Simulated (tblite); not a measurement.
# Frequency calculation, with input and output: C₃H₉N

- system: C₃H₉N (n-ethylmethylamine)
- method: GFN2-xTB harmonic vibrations, gas phase (tblite 0.8.0)

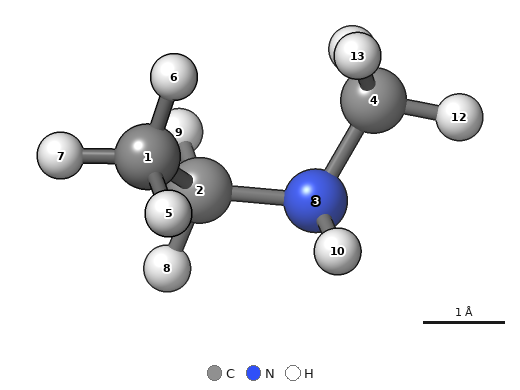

**Figure 1.** The structure (ball-and-stick view, seen at a tilt; atoms are numbered from 1 in the order of the input).

### Input
```
{"job": {"kind": "ir", "xc": "GFN2-xTB", "basis": "xTB"}, "charge": 0, "multiplicity": 1}
C      1.457284     0.071491     0.521359
C      0.421991    -0.864946    -0.112037
N     -0.615617    -0.218816    -0.891327
C     -1.571823     0.545619    -0.117736
H      1.942281     0.673788    -0.245696
H      0.989977     0.738018     1.242823
H      2.218359    -0.510130     1.035249
H      0.934853    -1.562569    -0.781366
H     -0.071636    -1.448311     0.670381
H     -0.190065     0.375774    -1.596804
H     -2.056930    -0.124971     0.592227
H     -2.329406     0.939095    -0.794149
H     -1.138045     1.386929     0.441620
```

The first line tells a small driver script what to run in tblite; the rest is the geometry in Å.

Run on 1 CPU thread, shared host.

Launch command:
```bash
OMP_NUM_THREADS=1 python <driver script> task.json out
```

### Output
```
mode    cm-1     km/mol
  1     109.8      1.25
  2     202.4      0.35
  3     235.6      0.73
  4     361.7      6.92
  5     450.5      0.97
  6     784.9     65.66
  7     832.6     45.80
  8     910.3      1.77
  9    1024.8     18.31
 10    1031.5     10.32
 11    1066.9      6.43
 12    1127.3     17.03
 13    1181.1     26.64
 14    1211.8      1.76
 15    1279.4      0.91
 16    1328.4     12.69
 17    1402.4      4.80
 18    1407.8     11.79
 19    1420.9     13.72
 20    1478.3      0.53
 21    1491.7      5.38
 22    1496.9      1.36
 23    1503.5      3.11
 24    1507.8      1.03
 25    2866.2     90.56
 26    2946.7     48.48
 27    2962.1     37.29
 28    3001.7     33.88
 29    3015.1     39.85
 30    3018.9     57.22
 31    3034.5     50.25
 32    3040.8     29.69
 33    3355.5     18.34
ZPE 311.566  H(298)-E 328.875  G(298)-E 238.301 kJ/mol  S 303.79 J/(mol K)
```

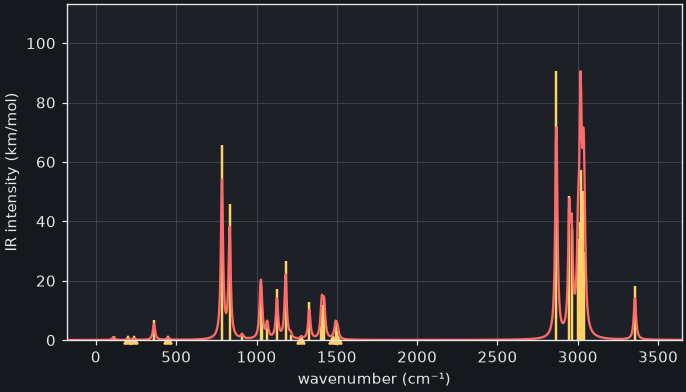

**Figure 2.** Harmonic infrared spectrum, unscaled: sticks (degenerate modes added up, dark ones marked on the axis) with a Lorentzian envelope of 16 cm⁻¹ full width, scaled to the tallest stick. 33 modes from 110 to 3356 cm⁻¹, none imaginary. The strongest line is at 2866 cm⁻¹ (91 km/mol).

### Summary

| quantity | value |
| --- | --- |
| outcome | converged |
| total energy | −378.7872 eV |
| zero-point energy | 74.4660 kcal/mol |
| peak memory | 0.19 GiB |

Timing: the GFN2-xTB harmonic vibrations run behind this (13 atoms in its input) needed 0.2 s on one thread of Intel Xeon Platinum 8488C. The machine was shared, so the time is rough.
